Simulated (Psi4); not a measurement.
# Run report: C$_{2}$H$_{3}$AlF$_{2}$, single-point calculation

The run: single-point calculation of C$_{2}$H$_{3}$AlF$_{2}$, SMILES FC=[C](F)[AlH2]. Method and program: HF/def2-TZVPP, RHF (Psi4 1.11).

The geometry comes from this level: PBE0-D4/def2-TZVP.

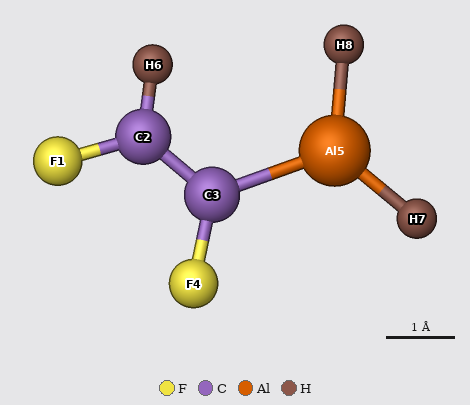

Fig. 1: The input geometry (ball-and-stick view, seen on its broad side; atoms are numbered from 1 in the order of the input). Sticks mark near contacts.

**Input (c2h3alf2.py)**
```python
import psi4

psi4.set_memory(1600000000)
psi4.set_num_threads(1)
psi4.core.set_output_file('psi4.out', False)

mol = psi4.geometry("""
0 1
F      1.088600     0.513900     2.296300
C      0.446900     0.568000     1.135400
C      0.323400    -0.469100     0.305100
F      0.885200    -1.642500     0.668900
Al    -0.643600    -0.264900    -1.373600
H      0.024100     1.541200     0.913900
H     -0.796800    -1.483700    -2.365800
H     -1.235600     1.179700    -1.636200
symmetry c1
""")

psi4.set_options({
    'basis': 'def2-TZVPP',
    'reference': 'rhf',
    'scf_type': 'df',
    'guess': 'sadno',
})

e, wfn = psi4.energy("hf", return_wfn=True)
print(f'hf energy: {e:.10f} Eh')
```

Launch command:
```bash
python c2h3alf2.py
```

**Log**
```
=> Loading Basis Set <=

    Name: DEF2-TZVPP
    Role: ORBITAL
    Keyword: BASIS

         ---------------------------------------------------------
                                   SCF
                              RHF Reference
                        1 Threads,   1525 MiB Core
         ---------------------------------------------------------

  ==> Geometry <==

    Molecular point group: c1
    Full point group: C1

    Geometry (in Angstrom), charge = 0, multiplicity = 1:

       Center              X                  Y                   Z               Mass
    ------------   -----------------  -----------------  -----------------  -----------------
         F            0.791287240680     0.798191400429     1.932764156158    18.998403162730
         C            0.149587240680     0.852291400429     0.771864156158    12.000000000000
         C            0.026087240680    -0.184808599571    -0.058435843842    12.000000000000
         F            0.587887240680    -1.358208599571     0.305364156158    18.998403162730
         AL          -0.940912759320     0.019391400429    -1.737135843842    26.981538530000
         H           -0.273212759320     1.825491400429     0.550364156158     1.007825032230
         H           -1.094112759320    -1.199408599571    -2.729335843842     1.007825032230
         H           -1.532912759320     1.463991400429    -1.999735843842     1.007825032230

  Running in c1 symmetry.

  Rotational constants: A =      0.26459  B =      0.07697  C =      0.05963 [cm^-1]
  Rotational constants: A =   7932.28036  B =   2307.50452  C =   1787.51537 [MHz]
  Nuclear repulsion =  197.251836617925107

  Charge       = 0
  Multiplicity = 1
  Electrons    = 46
  Nalpha       = 23
  Nbeta        = 23

  ==> Algorithm <==

  SCF Algorithm Type is DF.
  DIIS enabled.
  MOM disabled.
  Fractional occupation disabled.
  Guess Type is SADNO.
  Energy threshold   = 1.00e-06
  Density threshold  = 1.00e-06
  Integral threshold = 1.00e-12

  ==> Primary Basis <==

  Basis Set: DEF2-TZVPP
    Blend: DEF2-TZVPP
    Number of shells: 76
    Number of basis functions: 208
    Number of Cartesian functions: 237
    Spherical Harmonics?: true
    Max angular momentum: 3

   => Loading Basis Set <=

    Name: (DEF2-TZVPP AUX)
    Role: JKFIT
    Keyword: DF_BASIS_SCF

  ==> Integral Setup <==

  DFHelper Memory: AOs need 0.155 GiB; user supplied 1.118 GiB.
  SCF_SUBTYPE=INCORE selected. In-core MEM_DF algorithm will be used.
  Using in-core AOs.

  ==> MemDFJK: Density-Fitted J/K Matrices <==

    J tasked:                   Yes
    K tasked:                   Yes
    wK tasked:                   No
    Memory [MiB]:              1144
    Algorithm:                 Core
    Schwarz Cutoff:           1E-12
    Mask sparsity (%):       8.0899
    Fitting Condition:        1E-10

   => Auxiliary Basis Set <=

  Basis Set: (DEF2-TZVPP AUX)
    Blend: DEF2-UNIVERSAL-JKFIT
    Number of shells: 156
    Number of basis functions: 486
    Number of Cartesian functions: 579
    Spherical Harmonics?: true
    Max angular momentum: 4

  Minimum eigenvalue in the overlap matrix is 1.4543578026E-04.
  Reciprocal condition number of the overlap matrix is 2.0405983538E-05.
    Using symmetric orthogonalization.

  ==> Pre-Iterations <==

   -------------------------------------------------------
    Irrep   Nso     Nmo     Nalpha   Nbeta   Ndocc  Nsocc
   -------------------------------------------------------
     A        208     208      23      23      23       0
   -------------------------------------------------------
    Total     208     208      23      23      23       0
   -------------------------------------------------------

  ==> Iterations <==

                           Total Energy        Delta E     RMS |[F,P]|

   @DF-RHF iter   1:  -516.94232836710705   -5.16942e+02   9.53652e-03 ADIIS/DIIS
   @DF-RHF iter   2:  -518.10346616806373   -1.16114e+00   3.79154e-03 ADIIS/DIIS
   @DF-RHF iter   3:  -518.31823610931735   -2.14770e-01   1.38514e-03 ADIIS/DIIS
   @DF-RHF iter   4:  -518.34698017989081   -2.87441e-02   2.68419e-04 ADIIS/DIIS
   @DF-RHF iter   5:  -518.34848005368872   -1.49987e-03   6.53393e-05 DIIS
   @DF-RHF iter   6:  -518.34866824287542   -1.88189e-04   1.44259e-05 DIIS
   @DF-RHF iter   7:  -518.34867992305624   -1.16802e-05   5.71829e-06 DIIS
   @DF-RHF iter   8:  -518.34868177996600   -1.85691e-06   1.64184e-06 DIIS
   @DF-RHF iter   9:  -518.34868194519811   -1.65232e-07   7.94059e-07 DIIS
  Energy and wave function converged.

  ==> Post-Iterations <==

    Orbital Energies [Eh]
    ---------------------

    Doubly Occupied:

       1A    -58.485655     2A    -26.321947     3A    -26.300886
       4A    -11.338359     5A    -11.301896     6A     -4.902538
       7A     -3.217953     8A     -3.215548     9A     -3.215383
      10A     -1.645582    11A     -1.615022    12A     -1.051103
      13A     -0.843105    14A     -0.761142    15A     -0.746890
      16A     -0.711541    17A     -0.680447    18A     -0.678674
      19A     -0.597397    20A     -0.571066    21A     -0.463818
      22A     -0.448215    23A     -0.384184

    Virtual:

      24A      0.030627    25A      0.108163    26A      0.127574
      27A      0.151018    28A      0.154765    29A      0.179686
      30A      0.211063    31A      0.238610    32A      0.252034
      33A      0.261279    34A      0.294829    35A      0.296644
      36A      0.344386    37A      0.348674    38A      0.367787
      39A      0.383444    40A      0.396273    41A      0.408902
      42A      0.440426    43A      0.444326    44A      0.480961
      45A      0.494586    46A      0.519179    47A      0.565992
      48A      0.579215    49A      0.641497    50A      0.663070
      51A      0.694390    52A      0.705039    53A      0.740804
      54A      0.743118    55A      0.781393    56A      0.808633
      57A      0.823701    58A      0.848266    59A      0.856085
      60A      0.856149    61A      0.878338    62A      0.901650
      63A      0.907695    64A      0.932452    65A      0.964364
      66A      0.975759    67A      1.026252    68A      1.035359
      69A      1.040397    70A      1.065319    71A      1.110758
      72A      1.152032    73A      1.173843    74A      1.186075
      75A      1.188291    76A      1.197664    77A      1.237959
      78A      1.266514    79A      1.280708    80A      1.300741
      81A      1.331863    82A      1.386949    83A      1.451948
      84A      1.466052    85A      1.510147    86A      1.549136
      87A      1.612471    88A      1.628688    89A      1.697315
      90A      1.719234    91A      1.720236    92A      1.740059
      93A      1.913938    94A      1.948741    95A      2.045458
      96A      2.177494    97A      2.181727    98A      2.212122
      99A      2.283472   100A      2.306293   101A      2.343382
     102A      2.413601   103A      2.427639   104A      2.435837
     105A      2.537310   106A      2.582800   107A      2.645615
     108A      2.647896   109A      2.723223   110A      2.792799
     111A      2.817580   112A      2.902872   113A      2.933148
     114A      2.959030   115A      3.014979   116A      3.051459
     117A      3.089619   118A      3.177699   119A      3.184866
     120A      3.299315   121A      3.337172   122A      3.373994
     123A      3.380004   124A      3.401807   125A      3.430798
     126A      3.431356   127A      3.469115   128A      3.509237
     129A      3.509642   130A      3.553847   131A      3.578511
     132A      3.585347   133A      3.601230   134A      3.601247
     135A      3.635392   136A      3.648040   137A      3.660726
     138A      3.689834   139A      3.706470   140A      3.731076
     141A      3.781592   142A      3.821506   143A      3.863327
     144A      3.889863   145A      3.918902   146A      3.962556
     147A      3.985596   148A      4.004213   149A      4.011895
     150A      4.037495   151A      4.098926   152A      4.231232
     153A      4.240861   154A      4.247347   155A      4.270290
     156A      4.282467   157A      4.313060   158A      4.340781
     159A      4.410136   160A      4.424632   161A      4.463367
     162A      4.485656   163A      4.520234   164A      4.560713
     165A      4.642796   166A      4.719146   167A      4.739397
     168A      4.866792   169A      4.923181   170A      5.063897
     171A      5.104211   172A      5.394574   173A      5.418602
     174A      5.569731   175A      5.737382   176A      6.018227
     177A      7.389115   178A      7.393081   179A      7.404399
     180A      7.411322   181A      7.470783   182A      7.515061
     183A      7.546208   184A      7.591598   185A      7.706869
     186A      7.820456   187A      7.833332   188A      7.904211
     189A      7.971185   190A      8.255575   191A      8.930547
     192A      8.978746   193A      9.003506   194A      9.106063
     195A      9.167440   196A      9.326101   197A      9.415793
     198A      9.442089   199A      9.575165   200A      9.584740
     201A      9.680087   202A      9.882198   203A     10.253110
     204A     10.321346   205A     23.506817   206A     24.257503
     207A     58.935248   208A     59.226564

    Final Occupation by Irrep:
              A
    DOCC [    23 ]
    NA   [    23 ]
    NB   [    23 ]

  @DF-RHF Final Energy:  -518.34868194519811

   => Energetics <=

    Nuclear Repulsion Energy =            197.2518366179251075
    One-Electron Energy =               -1112.2041282963996309
    Two-Electron Energy =                 396.6036097332764143
    Total Energy =                       -518.3486819451979954

Computation Completed

Properties will be evaluated at   0.000000,   0.000000,   0.000000 [a0]

Properties computed using the SCF density matrix

 Multipole Moments:

 ------------------------------------------------------------------------------------
     Multipole            Electronic (a.u.)      Nuclear  (a.u.)        Total (a.u.)
 ------------------------------------------------------------------------------------

 L = 1.  Multiply by 2.5417464519 to convert [e a0] to [Debye]
 Dipole X            :          2.6555089           -3.1473142           -0.4918053
 Dipole Y            :         -1.8866589            2.4696914            0.5830325
 Dipole Z            :          3.8423309           -4.4177050           -0.5753742
 Magnitude           :                                                    0.9554344

 ------------------------------------------------------------------------------------

	total time  =          3 seconds =       0.05 minutes
```

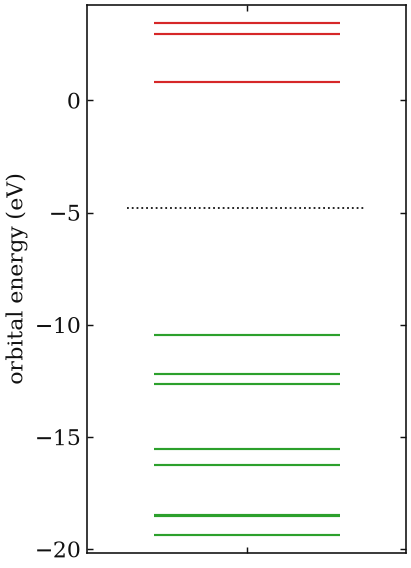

Fig. 2: Orbital energies near the frontier; the dotted line parts filled from empty levels, and levels within 0.02 eV of each other stand side by side. Highest filled −10.45 eV, lowest empty 0.83 eV, 11.28 eV apart.

**Results in brief**

```json
{"quantity": "outcome", "value": "converged"}
{"quantity": "total energy", "value": "−518.348682 hartree"}
{"quantity": "basis functions", "value": "208"}
{"quantity": "HOMO", "value": "−10.45 eV"}
{"quantity": "LUMO", "value": "0.83 eV"}
{"quantity": "dipole moment", "value": "2.43 D"}
{"quantity": "hardware", "value": "1 thread of AMD EPYC (Zen 3), 16 GiB of memory available, shared host"}
{"quantity": "wall time", "value": "4.8 s"}
{"quantity": "peak memory", "value": "0.38 GiB"}
```
